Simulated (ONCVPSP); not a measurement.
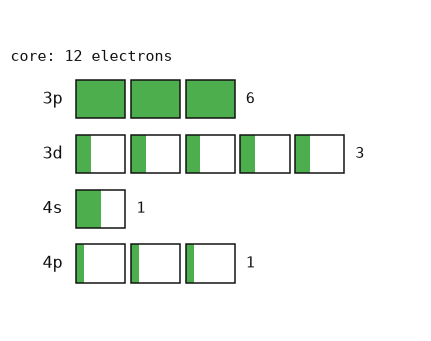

**Figure 1.** The valence shells of the reference configuration: a box for each of the 2l + 1 orbitals, shaded by the share of the shell that is filled, with the electron count at the right.

# Pseudopotential generation, with input and output: V

Vanadium (V, Z = 23), core [Ne] 3s2, reference valence 3p6 3d3 4s1 4p1, valence charge 11. Computed at this level: ONCV potential, PBEsol, scalar-relativistic, made with ONCVPSP 4.0.1.

Input file:
```
# ATOM AND REFERENCE CONFIGURATION
# atsym  z   nc   nv     iexc    psfile
  V 23.00    4    4  -116133      upf
#
#   n    l    f
    1    0    2.00
    2    0    2.00
    2    1    6.00
    3    0    2.00
    3    1    6.00
    3    2    3.00
    4    0    1.00
    4    1    1.00
#
# PSEUDOPOTENTIAL AND OPTIMIZATION
# lmax
    2
#
#   l,   rc,      ep,       ncon, nbas, qcut
    0    2.40    0.00    3    7    2.50
    1    1.90    0.00    4    7    6.00
    2    1.50    0.00    4    9   12.10
#
# LOCAL POTENTIAL
# lloc, lpopt,  rc(5),   dvloc0
    4    5    1.40    2.00
#
# VANDERBILT-KLEINMAN-BYLANDER PROJECTORs
# l, nproj, debl
    0    3    2.30
    1    2    3.70
    2    2    1.10
#
# MODEL CORE CHARGE
# icmod, fcfact, rcfact
    1    0.75    0.00
#
# LOG DERIVATIVE ANALYSIS
# epsh1, epsh2, depsh
   -3.00    5.00    0.02
#
# OUTPUT GRID
# rlmax, drl
    6.00    0.01
#
# TEST CONFIGURATIONS
# ncnf
    4
# nvcnf
#   n    l    f
    4
    3    1    6.00
    3    2    3.00
    4    0    2.00
    4    1    0.00
#
    4
    3    1    6.00
    3    2    3.00
    4    0    1.00
    4    1    0.00
#
    4
    3    1    6.00
    3    2    3.00
    4    0    0.00
    4    1    0.00
#
    4
    3    1    6.00
    3    2    1.00
    4    0    0.00
    4    1    0.00
#
```

Hardware: 1 CPU thread, shared host.

Launched with:
```bash
oncvpsp.x < V.dat > V.out
```

Output (extracts):
```
ONCVPSP  (Optimized Norm-Conservinng Vanderbilt PSeudopotential)
scalar-relativistic version 4.0.1

#   n    l    f        energy (Ha)
    1    0    2.00    -1.9696942E+02
    2    0    2.00    -2.2168927E+01
    2    1    6.00    -1.8527229E+01
    3    0    2.00    -2.6258654E+00
    3    1    6.00    -1.6671821E+00
    3    2    3.00    -2.3925350E-01
    4    0    1.00    -2.0361450E-01
    4    1    1.00    -7.7082528E-02

Reference configufation results
  iterations    26
  all-electron total energy (Ha)   -9.47861395D+02

Begin loop to  construct optimized pseudo wave functions
and semi-local pseudopoentials for all angular momenta

   Wellstate for l =  0  n =  6
     eigenvalue =   2.0964
     asymptotic potential =   2.5964
     half-point radius =  4.2521

   Wellstate for l =  0  n =  7
     eigenvalue =   4.3964
     asymptotic potential =   4.8964
     half-point radius =  3.9695

Calculating optimized projector #   1

 for l=   0

    Fraction of norm inside rc  0.250410
    Optimizing pswf for qcut=   2.50 a_B^-1,  ecut=   3.12 Ha
    Residual kinetic energy error=  7.46D-04 Ha

    Energy error per electron        Cutoff
         Ha          eV             Ha
         0.01000     0.27211        1.70
         0.00100     0.02721        2.96
         0.00010     0.00272       11.58
         0.00001     0.00027       23.89

Calculating optimized projector #   2

 for l=   0

    Fraction of norm inside rc  0.149725
    Optimizing pswf for qcut=   2.50 a_B^-1,  ecut=   3.12 Ha
    Residual kinetic energy error=  1.61D-01 Ha

    Energy error per electron        Cutoff
         Ha          eV             Ha
         0.01000     0.27211        7.72
         0.00100     0.02721       25.70
         0.00010     0.00272       32.62
         0.00001     0.00027       51.78

Calculating optimized projector #   3

 for l=   0

    Fraction of norm inside rc  0.157119
    Optimizing pswf for qcut=   2.50 a_B^-1,  ecut=   3.12 Ha
    Residual kinetic energy error=  3.87D-01 Ha

    Energy error per electron        Cutoff
         Ha          eV             Ha
         0.01000     0.27211       19.11
         0.00100     0.02721       44.50
         0.00010     0.00272       84.96

Calculating optimized projector #   1

 for l=   1

    Fraction of norm inside rc  0.965582
    Optimizing pswf for qcut=   6.01 a_B^-1,  ecut=  18.04 Ha
    Residual kinetic energy error=  2.25D-04 Ha

    Energy error per electron        Cutoff
         Ha          eV             Ha
         0.01000     0.27211       13.20
         0.00100     0.02721       16.21
         0.00010     0.00272       24.65
         0.00001     0.00027       42.00

Calculating optimized projector #   2

 for l=   1

    Fraction of norm inside rc  0.035857
    Optimizing pswf for qcut=   6.01 a_B^-1,  ecut=  18.04 Ha
    Residual kinetic energy error=  4.99D-05 Ha

    Energy error per electron        Cutoff
         Ha          eV             Ha
         0.01000     0.27211        9.35
         0.00100     0.02721       13.66
         0.00010     0.00272       17.06
         0.00001     0.00027       26.79

   Wellstate for l =  2  n =  4
     eigenvalue =   0.8607
     asymptotic potential =   1.3607
     half-point radius =  3.1689

Calculating optimized projector #   1

 for l=   2

    Fraction of norm inside rc  0.643135
    Optimizing pswf for qcut=  12.09 a_B^-1,  ecut=  73.04 Ha
    Residual kinetic energy error=  2.53D-08 Ha

    Energy error per electron        Cutoff
         Ha          eV             Ha
         0.01000     0.27211       37.80
         0.00100     0.02721       46.98
         0.00010     0.00272       54.57
         0.00001     0.00027       60.75

Calculating optimized projector #   2

 for l=   2

    Fraction of norm inside rc  0.158796
    Optimizing pswf for qcut=  12.09 a_B^-1,  ecut=  73.04 Ha
    Residual kinetic energy error=  3.87D-08 Ha

    Energy error per electron        Cutoff
         Ha          eV             Ha
         0.01000     0.27211       37.16
         0.00100     0.02721       47.21
         0.00010     0.00272       55.46
         0.00001     0.00027       61.88

Construct Vanderbilt / Kleinmman-Bylander projectors

B matrix Hermiticity error, ll=   0
   1   2   -8.1717E-05
   1   3    1.0006E-04
   2   3    1.1697E-04

  Orthonormal projector coefficients  8.4611E+00  3.0383E+00  6.4370E-01

B matrix Hermiticity error, ll=   1
   1   2    7.1970E-05

  Orthonormal projector coefficients -2.0878E+00 -5.7063E-01

B matrix Hermiticity error, ll=   2
   1   2    9.7834E-05

  Orthonormal projector coefficients -1.0522E+01 -2.6768E+00

Model core correction analysis
  based on d2Exc/dn_idn_j

d2excae - all-electron derivatives

   -3.627995D-02   -2.616091D-02   -2.628346D-03   -1.057462D-03
   -2.625713D-02   -2.368707D-02   -4.976386D-03   -1.497962D-03
   -3.048200D-03   -6.211689D-03   -5.756254D-03   -1.703612D-03
   -1.286634D-03   -2.299405D-03   -2.262521D-03   -7.017839D-04

d2excps - pseudofunction derivatives with no core correction

   -4.381014D-02   -3.311516D-02   -2.435179D-03   -1.280131D-03
   -3.321297D-02   -2.874149D-02   -5.248220D-03   -1.765595D-03
   -2.860505D-03   -6.499865D-03   -5.986408D-03   -1.730041D-03
   -1.512323D-03   -2.577650D-03   -2.296443D-03   -7.465876D-04

rms 2nd derivative error    3.349740E-03

Polynomial model core charge

d2excps - pseudofunction derivatives with core correction

   -3.592583D-02   -2.760278D-02   -2.272169D-03   -1.029351D-03
   -2.769896D-02   -2.456279D-02   -4.967792D-03   -1.560391D-03
   -2.691941D-03   -6.202992D-03   -5.729074D-03   -1.642958D-03
   -1.258485D-03   -2.361814D-03   -2.201884D-03   -6.994185D-04

rms 2nd derivative error    5.767130E-04

Pseudoatom total energy  -47.487389

Diagnostic tests using Vanderbilt-Kleinman-Bylander pseudopotentials
  1 or more projectors used as specified by nproj input data

   l    rcore       rmatch      e in        delta e   norm test  slope test

   0   2.4127967   2.4860544  -0.2036145   0.0000125   1.0000369   0.9996389
   0   2.4127967   2.4860544   2.0963855   0.0000695   1.0000519   1.0000519
   0   2.4127967   2.4860544   4.3963855   0.0011046   0.9996663   0.9996663

   1   1.9107307   1.9687446  -1.6671821  -0.0000006   1.0001245   1.0001204
   1   1.9107307   1.9687446  -0.0770825   0.0000014   1.0000221   1.0000187

   2   1.5041123   1.5497804  -0.2392535  -0.0000006   1.0000683   1.0000730
   2   1.5041123   1.5497804   0.8607465   0.0000006   1.0001764   1.0001764

 Testing for bound ghosts
   n   l    E NL Schr. Eq   E Basis Diag.   E Cutoff

   1   0       -0.203602       -0.198150     44.67

   2   1       -1.667183       -1.667179     61.48
   3   1       -0.077081       -0.002507     61.48

   3   2       -0.239254       -0.232496    195.78

 Testing for highly-localized positive-energy ghosts
       l    <radius>/rc     E Basis Diag.   E Cutoff

       0        0.240379        4.489700     44.67  WARNING - GHOST(+)

Test configuration 0

   n   l     f        eae           eps        diff
   1   0  2.0000 -196.96941782
   2   0  2.0000  -22.16892715
   2   1  6.0000  -18.52722924
   3   0  2.0000   -2.62586539
   3   1  6.0000   -1.66718206   -1.66718262   -5.58D-07
   3   2  3.0000   -0.23925350   -0.23925410   -6.00D-07
   4   0  1.0000   -0.20361450   -0.20360198    1.25D-05
   4   1  1.0000   -0.07708253   -0.07708112    1.41D-06

    Total energies and differences
      AE_ref= -9.47861395D+02  AE_tst= -9.47861395D+02  dif=  0.00D+00
      PS_ref= -4.74873887D+01  PS_tst= -4.74873887D+01  dif= -2.49D-13
      PSP excitation error=  2.49D-13

Test configuration 1

   n   l     f        eae           eps        diff
   1   0  2.0000 -196.91688248
   2   0  2.0000  -22.11901744
   2   1  6.0000  -18.47718504
   3   0  2.0000   -2.57372609
   3   1  6.0000   -1.61501952   -1.61758741   -2.57D-03
   3   2  3.0000   -0.19050676   -0.19222301   -1.72D-03
   4   0  2.0000   -0.17331107   -0.17295343    3.58D-04

    Total energies and differences
      AE_ref= -9.47861395D+02  AE_tst= -9.47985168D+02  dif= -1.24D-01
      PS_ref= -4.74873887D+01  PS_tst= -4.76109593D+01  dif= -1.24D-01
      PSP excitation error= -2.03D-04

Test configuration 2

   n   l     f        eae           eps        diff
   1   0  2.0000 -197.19962580
   2   0  2.0000  -22.39561771
   2   1  6.0000  -18.75431344
   3   0  2.0000   -2.85330077
   3   1  6.0000   -1.89493952   -1.89531511   -3.76D-04
   3   2  3.0000   -0.46505150   -0.46529141   -2.40D-04
   4   0  1.0000   -0.40066232   -0.40065823    4.09D-06

    Total energies and differences
      AE_ref= -9.47861395D+02  AE_tst= -9.47700359D+02  dif=  1.61D-01
      PS_ref= -4.74873887D+01  PS_tst= -4.73263564D+01  dif=  1.61D-01
      PSP excitation error=  3.29D-06

Test configuration 3

   n   l     f        eae           eps        diff
   1   0  2.0000 -197.53293121
   2   0  2.0000  -22.71999744
   2   1  6.0000  -19.07944930
   3   0  2.0000   -3.17992464
   3   1  6.0000   -2.22132154   -2.21836106    2.96D-03
   3   2  3.0000   -0.78157899   -0.77952092    2.06D-03

    Total energies and differences
      AE_ref= -9.47861395D+02  AE_tst= -9.47178390D+02  dif=  6.83D-01
      PS_ref= -4.74873887D+01  PS_tst= -4.68038654D+01  dif=  6.84D-01
      PSP excitation error= -5.18D-04

Test configuration 4

psatom: WARNING lschvkbb convergence error n,l,iter=   3   1   3
ea(ii),et,emin,emax -7.708112E-02 -8.478923E-02 -8.478923E-02 -8.478923E-02
run_config: WARNING for fully non-local PS atom, stg. 1
 WARNING no output for configuration 5
```

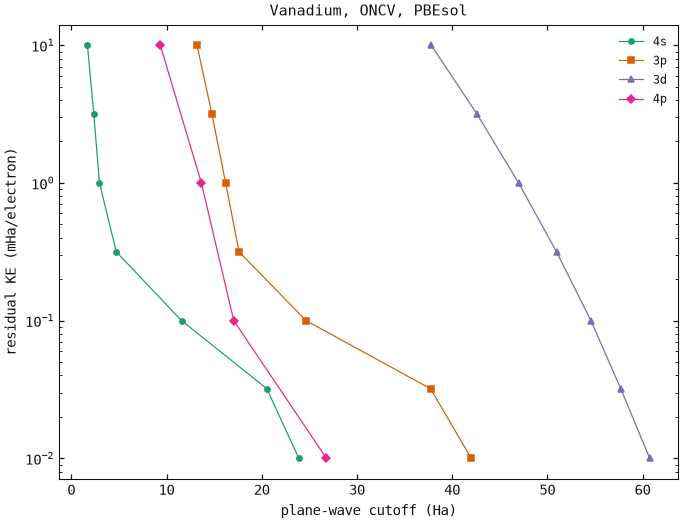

**Figure 2.** Residual kinetic energy of the pseudo-waves (the first of each channel, and further valence shells) beyond the plane-wave cutoff, as the generator prints it.

- Cutoffs for 1 mHa per electron: 3d: 47 Ha; 3p: 16 Ha; 4p: 14 Ha; 4s: 3.0 Ha.
- Hardest wave at 1 mHa per electron: 3d, with rc = 1.50 bohr and qcut = 12.1 1/bohr. The optimisation minimises, but can't always remove, the kinetic energy above qcut²/2 = 73.2 Ha, and a larger rc would as a rule soften the wave at some cost in transferability.
- Cutoffs for the occupied states: 47 Ha for 1 mHa and 55 Ha for 0.1 mHa per electron. The first is set by 3d.

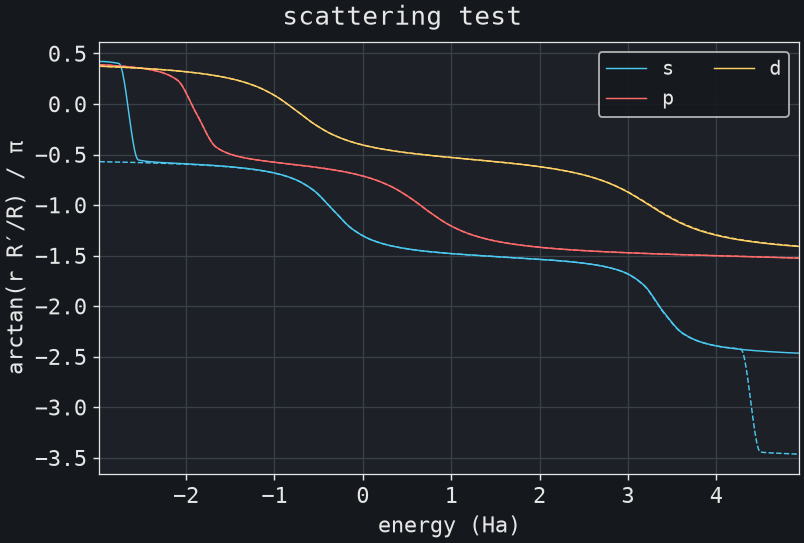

**Figure 3.** Unwrapped phase arctan(r R′/R) in units of π against energy, all-electron (solid) and pseudo (dashed); the pseudo phase is matched to the all-electron one at the reference energy. Here R(r) is the radial function. A near-vertical step is a level narrower than the spacing of the points behind the curves. Not drawn: f: not judged.

- Range over which the phases agree within 0.05 rad: s: between about -2.5 and 4.5 Ha; p: over the whole range drawn; d: over the whole range drawn.
- Ghost states: Going away from the reference energies, the phases part by more than π/2 in: s at about 4.4 Ha (above its reference energy, pseudo phase lower, at the flagged ghost); s at about -2.7 Ha (below its reference energy, pseudo phase lower, at the 3s core level, which only the all-electron atom has). Such a step is either a state that only one of the two atoms has or an ordinary level shifted in energy. The separate test gives: no bound ghost flagged; GHOST(+) flagged for s at 122.2 eV.

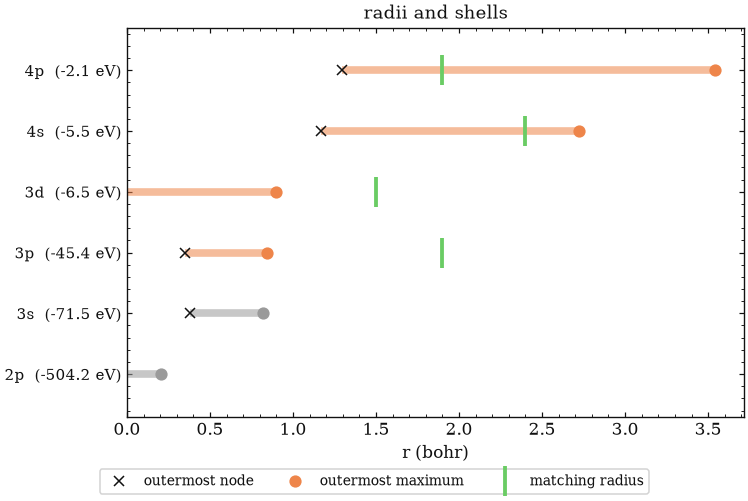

**Figure 4.** Outer shells of the all-electron reference atom: each bar runs from the outermost node (or the nucleus) to the outermost maximum of u(r); the tick is the radius chosen for the pseudo-wave. Shells without a tick have no pseudo-wave of their own. Levels, nodes and maxima are from ld1.x, scalar-relativistic.

- Radii against the shells: 3p: 1.90 bohr, outside the maximum; 3d: 1.50 bohr, outside the maximum; 4s: 2.40 bohr, between node and maximum; 4p: 1.90 bohr, between node and maximum.

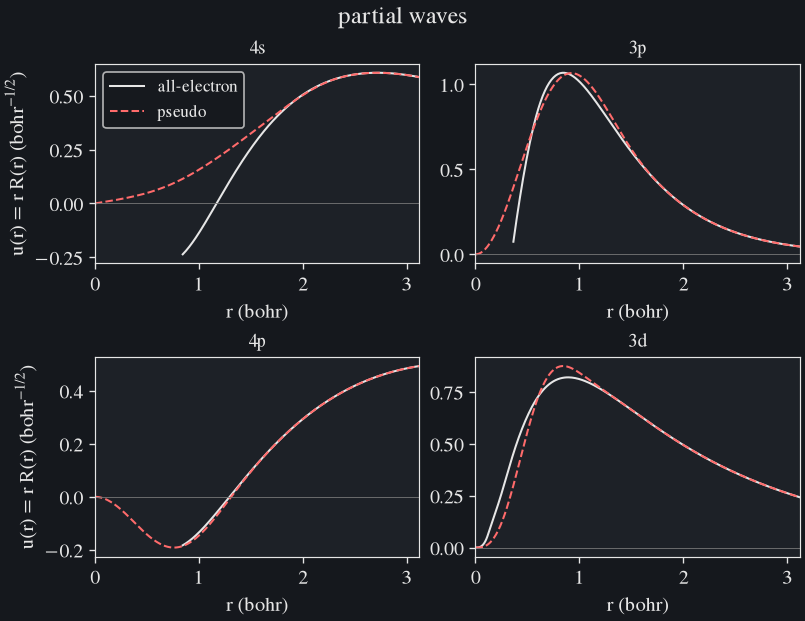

**Figure 5.** Pseudo-waves (dashed) against the all-electron radial functions (solid). The innermost oscillations of some all-electron curves aren't drawn. Reference configuration 3p6 3d3 4s1 4p1.

- Matching radii: 4s at 2.40 bohr; 3p at 1.90 bohr; 4p at 1.90 bohr; 3d at 1.50 bohr. The curves merge smoothly, so the plot gives these only roughly.
- Nodes of the pseudo-waves: 4s has no node; 3p has no node; 4p has a node at about 1.3 bohr; 3d has no node. A node in 4p is expected, since a lower shell of the same l is also in the valence and the two must stay orthogonal.

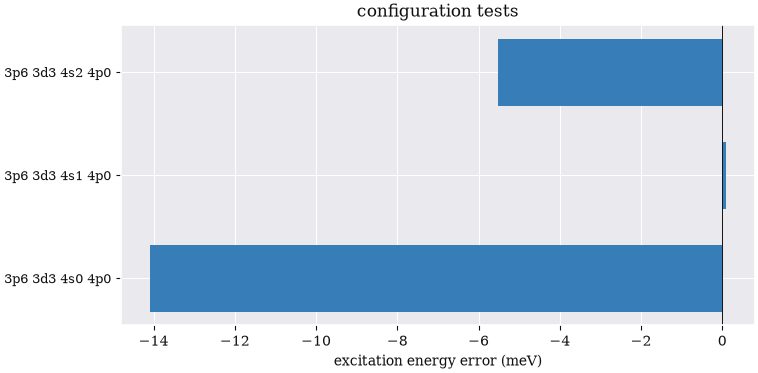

**Figure 6.** Errors, all-electron minus pseudo, of the energies of valence configurations relative to the unpolarised reference 3p6 3d3 4s1 4p1. Not all tests gave a result: 1 of 4 tests not solved.

- Worst configuration: 3p6 3d3 4s0 4p0 (charge +2): the error is -14 meV on an all-electron energy of +18.59 eV relative to the reference, or 0.076 %.
- Errors in meV: 3p6 3d3 4s2 4p0: -5.5; 3p6 3d3 4s1 4p0: +0.1; 3p6 3d3 4s0 4p0: -14.
- Configurations within 10 meV and within 50 meV: 2 and 3 of 3.

Summary:

- outcome: generated
- cutoffs needed: 47 Ha and 55 Ha (the cutoffs at which the residual kinetic energy of the hardest occupied pseudo-wave falls to 1 and 0.1 mHa per electron)
- ghost test: no bound ghost flagged; GHOST(+) flagged for s at 122.2 eV
- configuration tests: 1 of 4 tests not solved
- rms error of d²Exc/dni dnj: 3.35 mHa without and 0.58 mHa with the model core
- largest excitation error among the tests solved: -14 meV (all-electron minus pseudo) for 3p6 3d3 4s0 4p0
- range over which the phases arctan(r R′/R) at the test radius agree within 0.05 rad (a looser test near the poles than one of phase shifts): s: between about -2.5 and 4.5 Ha; p: over the whole range computed; d: over the whole range computed; f: not judged, local potential alone
- wall time: 3.5 s

Remarks:

Warnings of the program, in the generation or the tests: psatom: WARNING lschvkbb convergence error n,l,iter= 3 1 3.
